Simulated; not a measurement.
## Electronic structure of F3HN2Si (SMILES N=N[Si](F)(F)F) in real space

Input file:

```
crystal:
  periodic: [false, false, false]
  atoms:
    - {symbol: F, position_ang: [-1.684338, -0.765405, 0.974364]}
    - {symbol: F, position_ang: [-1.566543, 1.330271, -0.542303]}
    - {symbol: F, position_ang: [-0.312819, 1.306325, 1.723448]}
    - {symbol: N, position_ang: [0.725857, -0.318859, -0.178627]}
    - {symbol: N, position_ang: [1.006166, -0.076942, -1.358622]}
    - {symbol: Si, position_ang: [-0.742520, 0.418002, 0.472025]}
    - {symbol: H, position_ang: [1.890954, -0.582076, -1.581374]}
basis:
  gaussian:
    orbitals: def2-TZVPD
hamiltonian:
  xc: pbe0
output:
  forces: true
  orbitals: {seedname: orbitals}
```

Command:

```sh
dft run input.yaml --threads 1 --pin off --max-ram 2610MiB --events-out events.jsonl --progress --plain --runs-dir runs
```

Geometry: PBE0-D3(BJ)/def2-SVP.

The calculation used an electronic-structure code, isolated molecule in a Gaussian basis; Kohn-Sham density functional theory, functional PBE0.

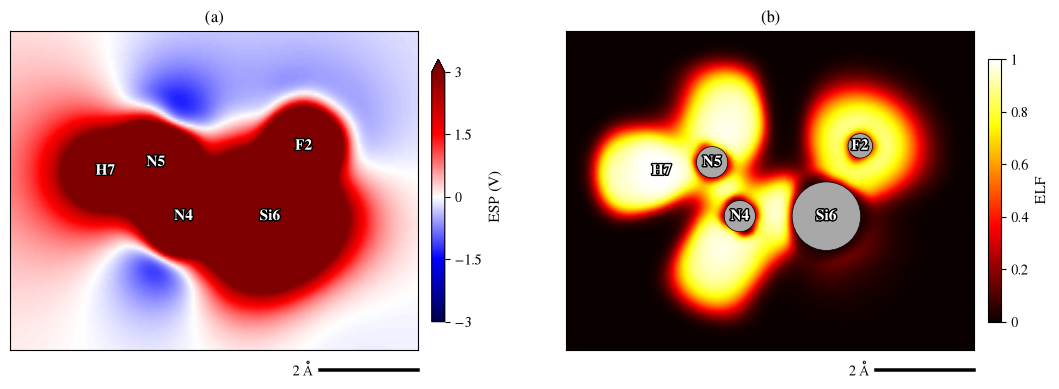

Figure 1. (a) molecular electrostatic potential; (b) ELF on the plane of atoms F2, Si6 and N4. Grey discs cover the atomic cores in the ELF map.

**What does the map show?**

- The section cuts through F, N, Si and H sites.
- N–N (1.24 Å): the ELF peaks at about 0.90 between the atoms: a covalent bond.
- Si–F (1.59 Å): the ELF peaks at about 0.85 in the valence shell of F, 0.6 Å from its nucleus, and is about 0.55 at the midpoint.
- Si–N (1.77 Å): the ELF peaks at about 0.95 between the atoms; a polar covalent bond.
- N–H (1.04 Å): the ELF climbs to about 1 towards the hydrogen, as it does in any bond to H; an ordinary covalent bond to hydrogen.
- The ELF also peaks beside N4, F2 and N5, away from the bonds: lone-pair regions.
- In this plane, outside the dense part of the molecule, the potential is most negative (−1.3 V) near N5.

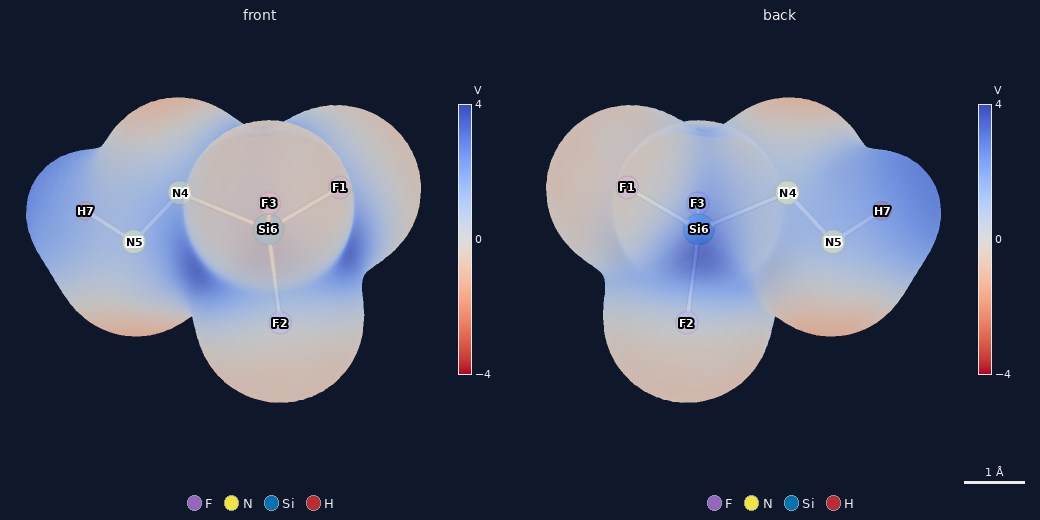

Figure 2. The electrostatic potential painted on the density surface at 0.004 e/bohr³, seen from the front and from behind; red is negative and blue positive.

**Describe the electrostatic potential map.**

The most negative region (about −1.1 V) lies over N5, the most positive (about +3.3 V) over Si6. N5 is a likely acceptor of a hydrogen bond.

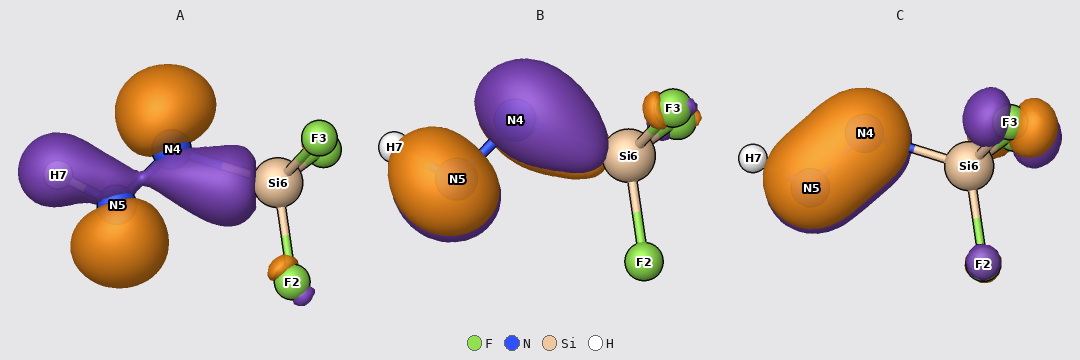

Figure 3. Three frontier orbitals at ±0.15 Å⁻³ᐟ² (orange and purple are the two phases), in no order.

**Order the three orbitals by energy and name them.**

C is the HOMO−1 (−12.11 eV). Its weight (Hirshfeld) is mainly on N5 (about 40 %), N4 (about 35 %), F3 (about 10 %) and F1 (about 10 %); π-bonding across N5–N4. A is the HOMO (−7.34 eV). By Hirshfeld shares it lies mainly on N4 (about 45 %), N5 (about 40 %), Si6 (about 10 %) and H7 (about 10 %). B is the LUMO (−2.76 eV). By Hirshfeld shares it lies mainly on N5 (about 45 %) and N4 (about 35 %); π-antibonding (π*) across N5–N4.

**What is the HOMO–LUMO gap?**

4.58 eV between the orbital energies.

The run behind this (7 atoms in its input) took 9 s on one thread of Intel Xeon 6975P-C (Granite Rapids). The host was shared, and the program was a development build.
